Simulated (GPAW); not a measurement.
# SbBr3 monolayer: work function by functional and basis

Aim: the work function of both faces of SbBr3 monolayer, and its spread over functionals and bases. Where a layer proves gapped, the work function hangs on where the smearing puts the Fermi level, and the band edges take its place.

Method: GPAW, PAW setups; layer in a repeated cell with vacuum, relaxation of atoms and in-plane cell, in the first sound run; inputs show where later runs differ, in GPAW 26.7.0.

### Step 1. Starting point

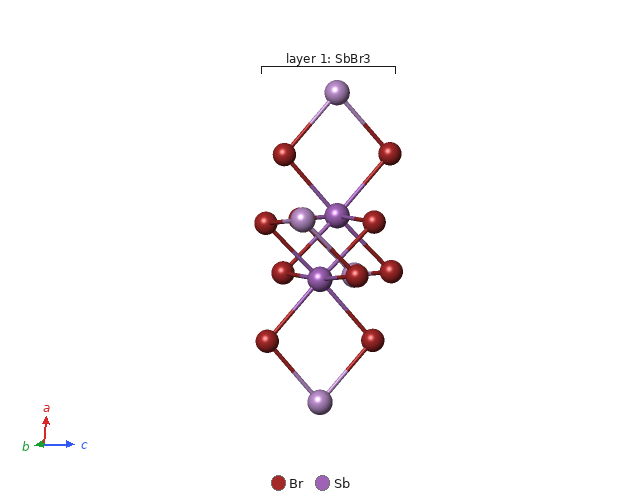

Start, viewed from the side, with the c axis across the page; bromine red, antimony purple. Some periodic images of atoms are drawn too.

The cell holds 8 atoms: 6 Br and 2 Sb. Cell: a = 6.432 Å, b = 6.432 Å, c = 18.933 Å, α = 90.0°, β = 90.0°, γ = 120.0°. Vacuum lies along c.

### Step 2. Relaxing the atoms

Forces are removed first; all later runs use this geometry.

run.py reads:

```python
import json
import numpy as np
from ase import Atoms
from ase.filters import FrechetCellFilter
from ase.optimize import BFGS
from gpaw import GPAW, PW

slab = Atoms(
    ['Br', 'Br', 'Br', 'Sb', 'Sb', 'Br', 'Br', 'Br'],
    positions=[
        [4.11632, 0.00000, 8.00000],
        [-2.05816, 3.56484, 8.00000],
        [1.15772, 2.00522, 8.00000],
        [-0.00000, 3.71337, 9.46644],
        [3.21588, 1.85669, 9.46644],
        [2.31543, 0.00000, 10.93288],
        [-1.15772, 2.00522, 10.93288],
        [2.05816, 3.56484, 10.93288]],
    cell=[[6.43175, 0.0, 0.0], [-3.21588, 5.57006, 0.0], [0.0, 0.0, 18.9329]],
    pbc=[True, True, True])

slab.calc = GPAW(mode=PW(600), xc='PBE', kpts={'size': (6, 6, 1), 'gamma': True},
                 occupations={'name': 'fermi-dirac', 'width': 0.05}, nbands='160%',
                 convergence={'density': 1e-05}, maxiter=200,
                 symmetry={'tolerance': 1e-3}, txt='slab.txt')
result = {}
# The in-plane cell is free; stress needs a cell that repeats along all three vectors
path = []
opt = BFGS(FrechetCellFilter(slab, mask=[1, 1, 0, 0, 0, 1]), maxstep=0.2)
opt.attach(lambda: path.append((slab.get_potential_energy(), slab.positions.tolist(), slab.get_forces().tolist())))
result['relaxed'] = bool(opt.run(fmax=0.02, steps=45))
result['path'] = path
result['cell'] = slab.cell.tolist()
print('in-plane lattice', slab.cell.cellpar().round(4)[[0, 1, 5]])
energy = slab.get_potential_energy()
fermi = slab.calc.get_fermi_level()
v = slab.calc.get_electrostatic_potential().mean((0, 1)) - fermi
n = slab.calc.get_pseudo_density().mean((0, 1))
L = slab.cell[2, 2]
z = np.arange(len(v)) * L / len(v)
low, high = slab.positions[:, 2].min(), slab.positions[:, 2].max()
below, above = np.interp([low - 5.8, high + 5.8], z, v)
slopes = [np.interp(x, z, np.gradient(v, z)) for x in (low - 5.8, high + 5.8)]
eps = np.array([[slab.calc.get_eigenvalues(k, s) for k in range(len(slab.calc.get_ibz_k_points()))]
                for s in range(slab.calc.get_number_of_spins())]) - fermi
top, bottom = eps[eps < 0].max(), eps[eps > 0].min()
dipole = slab.get_dipole_moment()[2]
print(f'energy {energy:.4f} eV, Fermi level {fermi:.4f} eV, dipole {dipole:.5f} e A')
print(f'potential 5.8 A off the faces, from the Fermi level: lower {below:.4f} eV, upper {above:.4f} eV')
print(f'slope of the potential there: lower {slopes[0]:.5f}, upper {slopes[1]:.5f} eV/A')
print(f'nearest levels on the mesh: {top:.4f} and {bottom:.4f} eV')
print('magnetic moment', round(slab.get_magnetic_moment(), 3))
result.update(energy=energy, fermi=fermi, dipole=dipole, below=below, above=above, slopes=slopes, edges=[top, bottom],
              z=z.tolist(), v=v.tolist(), n=n.tolist(), positions=slab.positions.tolist(),
              forces=slab.get_forces(apply_constraint=False).tolist(), moments=slab.get_magnetic_moments().tolist())
json.dump(result, open('result.json', 'w'))
```

Started as:

```bash
$ OMP_NUM_THREADS=1 OPENBLAS_NUM_THREADS=1 python run.py
```

The log of the run:

```text
Step          Energy          fmax
BFGS:    0      -18.714295        3.997259
BFGS:    1      -20.307138        3.163023
BFGS:    2      -23.014806        1.080463
BFGS:    3      -23.240573        0.596545
BFGS:    4      -23.269856        0.418470
BFGS:    5      -23.279484        0.359477
BFGS:    6      -23.310809        0.292646
BFGS:    7      -23.363203        0.368387
BFGS:    8      -23.443321        0.367201
BFGS:    9      -23.513126        0.236465
BFGS:   10      -23.538324        0.086064
BFGS:   11      -23.540776        0.059549
BFGS:   12      -23.541224        0.057361
BFGS:   13      -23.541831        0.054623
BFGS:   14      -23.543261        0.047954
BFGS:   15      -23.545952        0.052726
BFGS:   16      -23.549408        0.048889
BFGS:   17      -23.551458        0.023575
BFGS:   18      -23.551925        0.004858
in-plane lattice [  7.2045   7.2045 120.    ]
energy -23.5519 eV, Fermi level -3.0664 eV, dipole -0.00077 e A
potential 5.8 A off the faces, from the Fermi level: lower 5.6455 eV, upper 5.6460 eV
slope of the potential there: lower -0.00012, upper -0.00014 eV/A
nearest levels on the mesh: -1.1669 and 1.3276 eV
magnetic moment 0.0
```

Run time: 73 min. Hardware: 1 thread of Arm Neoverse V1, shared host; peak memory 1.2 GiB.

Numbers from this step:

```
dipole along the normal                    : -7.67e-4 e·Å
levels nearest the Fermi level on the mesh : -1.167, 1.328 eV from the Fermi level
```

The electrostatic potential energy of an electron (without an applied field's), less the Fermi level, planar mean by z:

```tsv
z (Å)	electrostatic potential energy of an electron (without an applied field's), less the Fermi level, planar mean (eV)
0	5.65
1	5.65
2	5.65
3	5.65
4	5.65
5	5.64
6	5.53
7	2.82
8	-7.78
9	-3.09
10	-2.35
11	-8.47
12	3.35
13	5.55
14	5.64
15	5.65
16	5.65
17	5.65
18	5.65
```

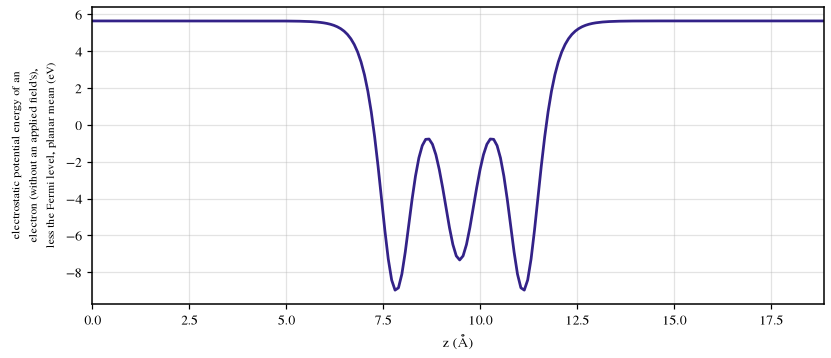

Electrostatic potential energy of an electron (without an applied field's), less the Fermi level, planar mean against z.

The pseudo valence density, planar mean oscillates, so the rows of the table below give means over windows of 2 Å about each position, cut where the curve ends. Its maxima inside the range that stand out by 2 % of the span (Å: e/Å³): 8.2: 0.296, 9.5: 0.712, 10.7: 0.296. Its minima: 8.8: 0.227, 10.2: 0.227.

Pseudo valence density, planar mean against z; means over each step:

```tsv
z (Å)	pseudo valence density, planar mean (e/Å³)
4	4.6e-5
6	0.0247
8	0.255
10	0.385
12	0.136
14	8.7e-4
16	1.7e-6
```

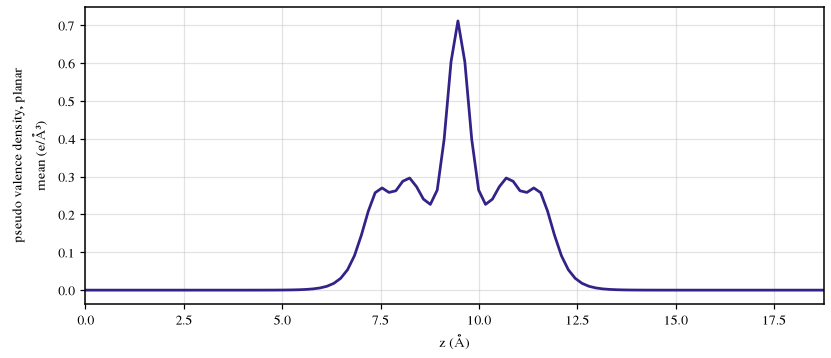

Pseudo valence density, planar mean against z.

The relaxation lowered the energy of the cell by 4.84 eV (energies extrapolated to zero smearing; the optimiser's log prints free energies). The largest force left on a free atom is 0.0023 eV/Å.

### Step 3. Plane waves, PBE

With the geometry fixed, the planar mean of the potential gives the vacuum level on each side.

This step: GPAW, PAW setups; slab in vacuum (GPAW 26.7.0).

The cell differs from the one that the last finished run ended in (c 18.933 → 19.307 Å).

run.py reads:

```python
import json
import numpy as np
from ase import Atoms
from gpaw import GPAW, PW

slab = Atoms(
    ['Br', 'Br', 'Br', 'Sb', 'Sb', 'Br', 'Br', 'Br'],
    positions=[
        [4.62230, 0.00000, 8.00000],
        [-2.31115, 4.00303, 8.00000],
        [1.29112, 2.23627, 8.00000],
        [0.00000, 4.15953, 9.65333],
        [3.60226, 2.07977, 9.65333],
        [2.58222, 0.00000, 11.30667],
        [-1.29111, 2.23627, 11.30667],
        [2.31115, 4.00303, 11.30667]],
    cell=[[7.20452, 0.0, 0.0], [-3.60226, 6.23929, 0.0], [0.0, 0.0, 19.3067]],
    pbc=[True, True, False])

slab.calc = GPAW(mode=PW(400), xc='PBE', kpts={'size': (6, 6, 1), 'gamma': True},
                 occupations={'name': 'fermi-dirac', 'width': 0.05}, nbands='160%',
                 convergence={'density': 1e-05}, maxiter=200,
                 poissonsolver={'dipolelayer': 'xy'},
                 symmetry={'tolerance': 1e-3}, txt='slab.txt')
result = {}
energy = slab.get_potential_energy()
fermi = slab.calc.get_fermi_level()
v = slab.calc.get_electrostatic_potential().mean((0, 1)) - fermi
n = slab.calc.get_pseudo_density().mean((0, 1))
L = slab.cell[2, 2]
z = np.arange(len(v)) * L / len(v)
low, high = slab.positions[:, 2].min(), slab.positions[:, 2].max()
below, above = np.interp([low - 5.8, high + 5.8], z, v)
slopes = [np.interp(x, z, np.gradient(v, z)) for x in (low - 5.8, high + 5.8)]
eps = np.array([[slab.calc.get_eigenvalues(k, s) for k in range(len(slab.calc.get_ibz_k_points()))]
                for s in range(slab.calc.get_number_of_spins())]) - fermi
top, bottom = eps[eps < 0].max(), eps[eps > 0].min()
dipole = slab.get_dipole_moment()[2]
print(f'energy {energy:.4f} eV, Fermi level {fermi:.4f} eV, dipole {dipole:.5f} e A')
print(f'potential 5.8 A off the faces, from the Fermi level: lower {below:.4f} eV, upper {above:.4f} eV')
print(f'slope of the potential there: lower {slopes[0]:.5f}, upper {slopes[1]:.5f} eV/A')
print(f'nearest levels on the mesh: {top:.4f} and {bottom:.4f} eV')
print('magnetic moment', round(slab.get_magnetic_moment(), 3))
result.update(energy=energy, fermi=fermi, dipole=dipole, below=below, above=above, slopes=slopes, edges=[top, bottom],
              z=z.tolist(), v=v.tolist(), n=n.tolist(), positions=slab.positions.tolist(),
              forces=slab.get_forces(apply_constraint=False).tolist(), moments=slab.get_magnetic_moments().tolist())
json.dump(result, open('result.json', 'w'))
```

The log of the run:

```text
energy -23.2817 eV, Fermi level -2.8373 eV, dipole -0.00102 e A
potential 5.8 A off the faces, from the Fermi level: lower 5.3652 eV, upper 5.3692 eV
slope of the potential there: lower -0.00000, upper 0.00000 eV/A
nearest levels on the mesh: -1.4463 and 1.0492 eV
magnetic moment 0.0
```

It took 2.6 min on 1 thread; peak memory 0.46 GiB.

Numbers from this step:

```yaml
dipole_along_the_normal: -0.001020 e·Å
levels_nearest_the_fermi_level_on_the_mesh: -1.446, 1.049 eV from the Fermi level
upper_work_function: 5.369 eV
lower_work_function: 5.365 eV
upper_ionisation_energy: 6.816 eV
```

The electrostatic potential energy of an electron (without an applied field's), less the Fermi level, planar mean by z:

```tsv
z (Å)	electrostatic potential energy of an electron (without an applied field's), less the Fermi level, planar mean (eV)
0	5.37
1	5.37
2	5.37
3	5.37
4	5.36
5	5.36
6	5.30
7	3.78
8	-9.15
9	-1.63
10	-4.84
11	-6.27
12	1.30
13	5.20
14	5.36
15	5.37
16	5.37
17	5.37
18	5.37
19	5.37
```

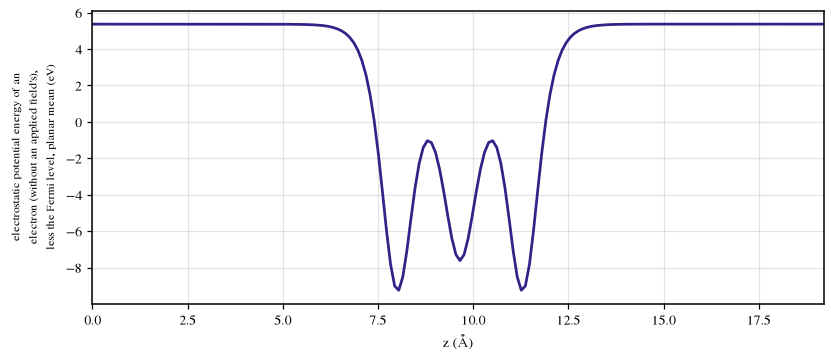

Electrostatic potential energy of an electron (without an applied field's), less the Fermi level, planar mean against z.

The pseudo valence density, planar mean oscillates, so the rows of the table below give means over windows of 2 Å about each position, cut where the curve ends. Its maxima inside the range that stand out by 2 % of the span (Å: e/Å³): 8.4: 0.297, 9.7: 0.712, 10.9: 0.297. Its minima: 9.0: 0.231, 10.3: 0.231.

Table of pseudo valence density, planar mean by z; means over each step:

```tsv
z (Å)	pseudo valence density, planar mean (e/Å³)
4	2.7e-5
6	0.0148
8	0.239
10	0.384
12	0.161
14	0.00166
16	3.0e-6
```

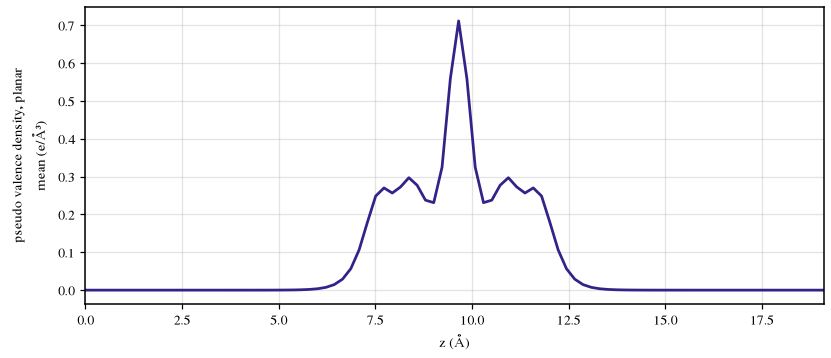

Pseudo valence density, planar mean against z.

The layer is gapped, so the Fermi level lies somewhere inside the gap, set by smearing and numerics, and these work functions are no property of the material; the band edges below the vacuum level are. The potential is flat to 3.7e-6 eV/Å where it is read, so the vacuum is wide enough.

### Step 4. OptPBE vdW: xc = "optPBE-vdW"

The same geometry under optPBE-vdW, to see how far the functional moves the levels against the vacuum (the van der Waals functionals take revPBE setups).

run.py, as its differences from that of step 3:

```diff
@@ -19,3 +19,3 @@
 
-slab.calc = GPAW(mode=PW(400), xc='PBE', kpts={'size': (6, 6, 1), 'gamma': True},
+slab.calc = GPAW(mode=PW(400), xc='optPBE-vdW', kpts={'size': (6, 6, 1), 'gamma': True},
                  occupations={'name': 'fermi-dirac', 'width': 0.05}, nbands='160%',
```

The log of the run:

```text
energy -125.5003 eV, Fermi level -2.9931 eV, dipole -0.00102 e A
potential 5.8 A off the faces, from the Fermi level: lower 5.5625 eV, upper 5.5665 eV
slope of the potential there: lower -0.00001, upper 0.00001 eV/A
nearest levels on the mesh: -1.4565 and 1.0683 eV
magnetic moment 0.0
```

Run time: 2.8 min. Hardware: 1 thread; peak memory 0.99 GiB.

This step gave:

* dipole along the normal: -0.001019 e·Å
* levels nearest the Fermi level on the mesh: -1.456, 1.068 eV from the Fermi level
* upper work function: 5.567 eV
* lower work function: 5.562 eV
* upper ionisation energy: 7.023 eV

The electrostatic potential energy of an electron (without an applied field's), less the Fermi level, planar mean by z:

```tsv
z (Å)	electrostatic potential energy of an electron (without an applied field's), less the Fermi level, planar mean (eV)
0	5.56
1	5.56
2	5.56
3	5.56
4	5.56
5	5.56
6	5.49
7	3.92
8	-9.08
9	-1.60
10	-4.82
11	-6.22
12	1.41
13	5.37
14	5.56
15	5.57
16	5.57
17	5.57
18	5.57
19	5.57
```

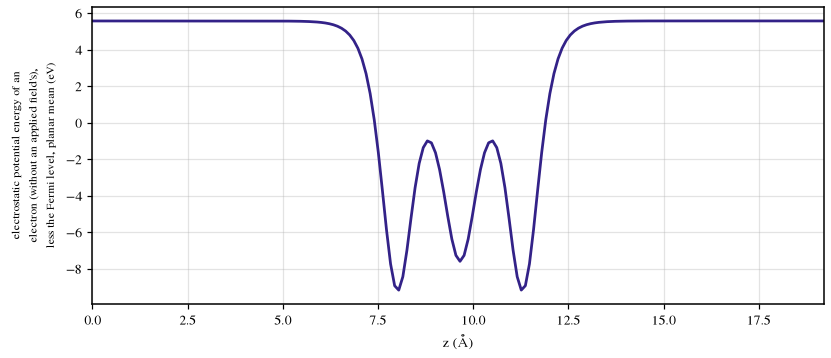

Electrostatic potential energy of an electron (without an applied field's), less the Fermi level, planar mean against z.

The pseudo valence density, planar mean oscillates, so the rows of the table below give means over windows of 1 Å about each position, cut where the curve ends. Its maxima inside the range that stand out by 2 % of the span (Å: e/Å³): 8.4: 0.297, 9.7: 0.712, 10.9: 0.297. Its minima: 9.0: 0.231, 10.3: 0.231.

Pseudo valence density, planar mean against z; means over each step:

```tsv
z (Å)	pseudo valence density, planar mean (e/Å³)
4	1.3e-5
5	2.9e-4
6	0.00612
7	0.105
8	0.270
9	0.322
10	0.436
11	0.272
12	0.174
13	0.0157
14	7.1e-4
15	3.6e-5
```

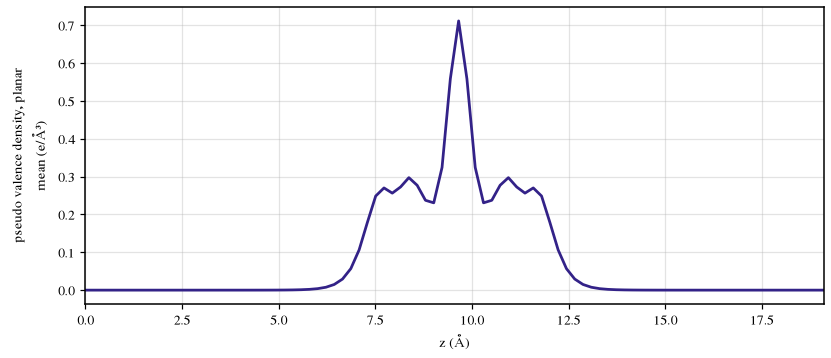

Pseudo valence density, planar mean, plotted against z.

Force by atom:

```tsv
atom	x (eV/Å)	y (eV/Å)	z (eV/Å)	size
Br1	0.135	0.000	-0.139	0.194
Br2	-0.068	0.117	-0.139	0.194
Br3	-0.068	-0.117	-0.139	0.194
Sb4	0.000	0.000	0.000	0.000
Sb5	0.000	0.000	0.000	0.000
Br6	-0.135	0.000	0.139	0.194
Br7	0.068	-0.117	0.139	0.194
Br8	0.068	0.117	0.139	0.194
```

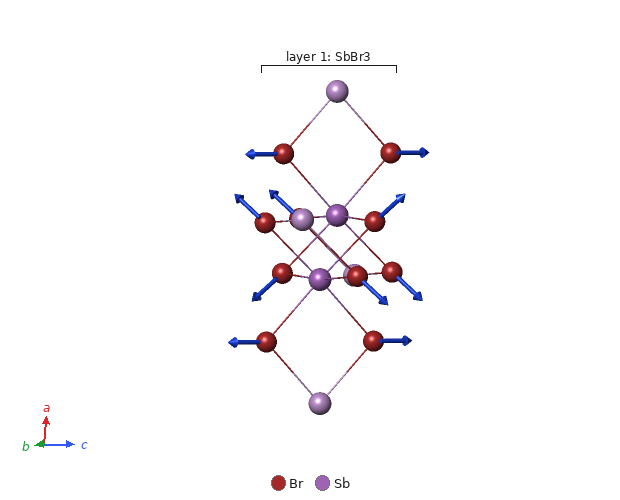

Force as arrows, the longest 0.194 eV/Å. Some periodic images of atoms are drawn too.

The highest filled level lies 1.46 eV under the Fermi level, so the ionisation energy from the upper face is 5.567 + 1.46 = 7.023 eV, against 6.816 eV in the base run.

### Step 5. Self-consistent run: xc = "RPBE"

The same geometry under RPBE, to see how far the functional moves the levels against the vacuum.

run.py, as its differences from that of step 4:

```diff
@@ -19,3 +19,3 @@
 
-slab.calc = GPAW(mode=PW(400), xc='optPBE-vdW', kpts={'size': (6, 6, 1), 'gamma': True},
+slab.calc = GPAW(mode=PW(400), xc='RPBE', kpts={'size': (6, 6, 1), 'gamma': True},
                  occupations={'name': 'fermi-dirac', 'width': 0.05}, nbands='160%',
```

The log of the run:

```text
energy -21.5171 eV, Fermi level -2.6881 eV, dipole -0.00102 e A
potential 5.8 A off the faces, from the Fermi level: lower 5.2248 eV, upper 5.2288 eV
slope of the potential there: lower -0.00000, upper 0.00000 eV/A
nearest levels on the mesh: -1.5004 and 1.0473 eV
magnetic moment 0.0
```

Run time: 2.7 min. Hardware: 1 thread; peak memory 0.46 GiB.

Numbers from this step:

| Quantity | Value |
| --- | --- |
| levels nearest the Fermi level on the mesh | -1.500, 1.047 eV from the Fermi level |
| upper work function | 5.229 eV |
| lower work function | 5.225 eV |
| upper ionisation energy | 6.729 eV |

The highest filled level lies 1.50 eV under the Fermi level, so the ionisation energy from the upper face is 5.229 + 1.50 = 6.729 eV, against 6.816 eV in the base run.

### Step 6. Self-consistent run: xc = "revPBE"

The same geometry under revPBE, to see how far the functional moves the levels against the vacuum.

run.py, as its differences from that of step 5:

```diff
@@ -19,3 +19,3 @@
 
-slab.calc = GPAW(mode=PW(400), xc='RPBE', kpts={'size': (6, 6, 1), 'gamma': True},
+slab.calc = GPAW(mode=PW(400), xc='revPBE', kpts={'size': (6, 6, 1), 'gamma': True},
                  occupations={'name': 'fermi-dirac', 'width': 0.05}, nbands='160%',
```

The log of the run:

```text
energy -21.6073 eV, Fermi level -2.6954 eV, dipole -0.00102 e A
potential 5.8 A off the faces, from the Fermi level: lower 5.2226 eV, upper 5.2267 eV
slope of the potential there: lower -0.00000, upper 0.00000 eV/A
nearest levels on the mesh: -1.4983 and 1.0435 eV
magnetic moment 0.0
```

The job ended after 2.6 min (1 thread; peak memory 0.46 GiB).

This step gave:

```
dipole along the normal                    : -0.001020 e·Å
levels nearest the Fermi level on the mesh : -1.498, 1.044 eV from the Fermi level
upper work function                        : 5.227 eV
lower work function                        : 5.223 eV
upper ionisation energy                    : 6.725 eV
```

The highest filled level lies 1.50 eV under the Fermi level, so the ionisation energy from the upper face is 5.227 + 1.50 = 6.725 eV, against 6.816 eV in the base run.

(Continued in part 2 of 2.)

[Logs are printed without paths, hosts, clocks, repeated set-up lines and the standing remarks that a program may print on its own settings, such as how far it seeks lower states.]

[Hosts, paths, dates, database ids (printed as entryN), source tags and the programs' standing remarks are cut or masked in the printed files.]
